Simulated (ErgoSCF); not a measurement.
**One shape, several levels: GeHCl (SMILES [Cl][GeH])**

Aim: a comparison of 4 runs (HF/def2-SVP, B3LYP/cc-pVDZ, BLYP/def2-SVP, PBE0/def2-SVP) of GeHCl. 

Program for the calculation: ErgoSCF 3.8.

### Step 1. Starting point

GeHCl: 3 atoms, total charge 0, spin state singlet. SMILES: `[Cl][GeH]`. Geometry: a GFN2-xTB relaxation, a rough one for these elements and not checked as a minimum.

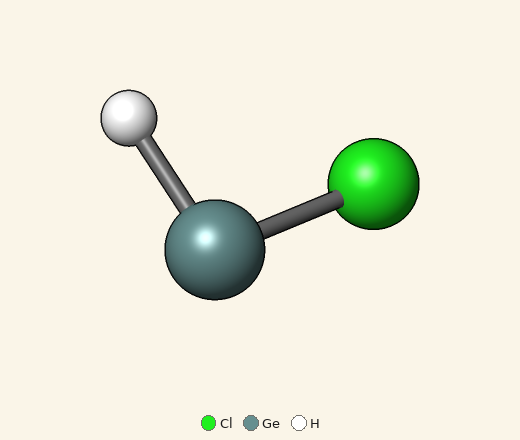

The structure, seen from a chosen angle (chlorine green, germanium teal, hydrogen white).

### Step 2. The energy at HF/def2-SVP (run 1)

molecule.xyz reads:

```xyz
3
ClGeH
Cl     1.187680    -0.868590     0.547950
Ge    -0.658180    -0.387810    -0.399090
H     -0.529500     1.256400    -0.148860
```

run.inp reads:

```
set_nthreads(1)
molecule "molecule.xyz"
scf.output_mulliken_pop = 1
scf.use_diagonalization = 1
basis = "def2-SVP"
tmpdir = "."
scf.max_number_of_iterations = 120
run "HF"
```

The basis set def2-SVP is read from a file made from the Basis Set Exchange's data (not shown).

Run with:

```console
$ ergo run.inp
```

The program printed:

```text
[...]
INSC SCF_general constructor, number of basis functions: 55
[...]
INSC Energy   1 =      -1602.01658518946
[...]
INDE E_LUMO =          0.00739992066
[...]
INSC Energy  18 =      -2535.04952914499  ( diff      0.000000000004093 )
[...]
RESC CONVERGED after  18 iterations.
RESC FINAL ENERGY:      -2535.04952914499
[...]
INSC SCF: dipole_moment_x [atomic units] =      -0.54407821
INSC SCF: dipole_moment_y [atomic units] =       0.10188673
INSC SCF: dipole_moment_z [atomic units] =      -0.28351845
[...]
```

It took 15 s on 1 thread of Arm Neoverse V1, shared host; peak memory 0.26 GiB.

### Step 3. The energy at B3LYP/cc-pVDZ (run 2)

ergo.in reads:

```
# B3LYP-G on ClGeH
set_nthreads("env")
molecule_inline Angstrom
Cl     1.187680    -0.868590     0.547950
Ge    -0.658180    -0.387810    -0.399090
H     -0.529500     1.256400    -0.148860
EOF
scf.max_number_of_iterations = 120
basis = "cc-pVDZ"
XC.radint = 1e-11
scf.output_mulliken_pop = 1
tmpdir = "."
XC.sparse_mode = 0
XC.angint = 41
scf.use_diagonalization = 1
run "B3LYP-G"
```

The basis set cc-pVDZ is read from a file made from the Basis Set Exchange's data (not shown).

Run with:

```console
$ ergo ergo.in
```

The program printed:

```text
[...]
INDF Weighted mixed functional:
[...]
INSC Energy   1 =      -1607.77957519968
[...]
INDE E_LUMO =         -0.11609279507
[...]
INSC Energy  17 =      -2537.84868244973  ( diff      0.000000000001364 )
[...]
RESC CONVERGED after  17 iterations.
RESC FINAL ENERGY:      -2537.84868244973
[...]
INSC SCF: dipole_moment_x [atomic units] =      -0.50060107
INSC SCF: dipole_moment_y [atomic units] =       0.03257457
INSC SCF: dipole_moment_z [atomic units] =      -0.26757888
[...]
```

It took 74 s on 1 thread of Arm Neoverse V1, shared host; peak memory 0.26 GiB.

Run 3 isn't shown in full; the table further down has it.

### Step 4. The energy at PBE0/def2-SVP (run 4)

mol.xyz reads:

```xyz
3
ClGeH
Cl     1.187680    -0.868590     0.547950
Ge    -0.658180    -0.387810    -0.399090
H     -0.529500     1.256400    -0.148860
```

input.ego reads:

```
# single point, ClGeH
set_nthreads(1)
XC.sparse_mode = 0
XC.radint = 1e-11
scf.use_diagonalization = 1
XC.angint = 41
tmpdir = "."
scf.output_mulliken_pop = 1
scf.max_number_of_iterations = 120
basis = "def2-SVP"
spin_polarization = 0
molecule "mol.xyz"
run "PBE0"
```

The basis set def2-SVP is read from a file made from the Basis Set Exchange's data (not shown).

Run with:

```console
$ ergo input.ego
```

The program printed:

```text
[...]
INDF Weighted mixed functional:
[...]
INSC Energy   1 =      -1615.83935866037
[...]
INDE E_LUMO =         -0.10683943107
[...]
INSC Energy  16 =      -2536.98892507487  ( diff     -0.000000000008185 )
[...]
RESC CONVERGED after  16 iterations.
RESC FINAL ENERGY:      -2536.98892507487
[...]
INSC SCF: dipole_moment_x [atomic units] =      -0.44412183
INSC SCF: dipole_moment_y [atomic units] =       0.05436433
INSC SCF: dipole_moment_z [atomic units] =      -0.23459401
[...]
```

Wall time 16 s (1 thread of Arm Neoverse V1, shared host); peak memory 0.26 GiB.

### Step 5. The series

```tsv
run	level	integration grid	radint	energy (Eh)	dipole moment (D)	wall time
1	HF/def2-SVP	–	–	-2535.049529	1.58	15 s
2	B3LYP/cc-pVDZ	Turbo	1e-11	-2537.848682	1.45	74 s
3	BLYP/def2-SVP	Turbo	1e-11	-2537.459937	1.04	14 s
4	PBE0/def2-SVP	Turbo	1e-11	-2536.988925	1.28	16 s
```

### Step 6. Summary of results

| quantity | value |
| --- | --- |
| run 4: total energy | -2536.98893 Eh |
| run 4: dipole moment | 1.28 D |

What this shows: The dipole moment (its size) runs from 1.04 D (BLYP/def2-SVP) to 1.58 D (HF/def2-SVP). Totals of different functionals can't be ranked against each other. All runs together took 2 min, the longest 74 s.
